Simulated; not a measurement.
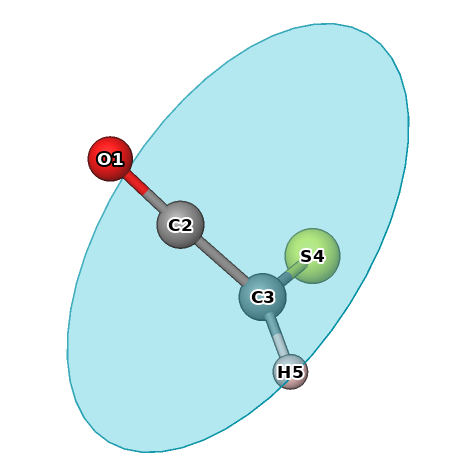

A disc through the centre of mass is drawn in. Distant atoms are faded towards the background colour. Charge 0, doublet. Computed geometry: PBE-D4/def2-SVP optimisation. No frequency run is at hand to confirm it as a minimum.

> Is the plane of the disc a mirror plane of the structure?

No. The point group is Cs, with 1 mirror plane, and this plane isn't one of its mirror planes.

Cost: the run behind this (5 atoms in its input) took 16 s (wall time) on 2 threads of Intel Xeon Platinum 8259CL. The host was shared, and the program was a development build.
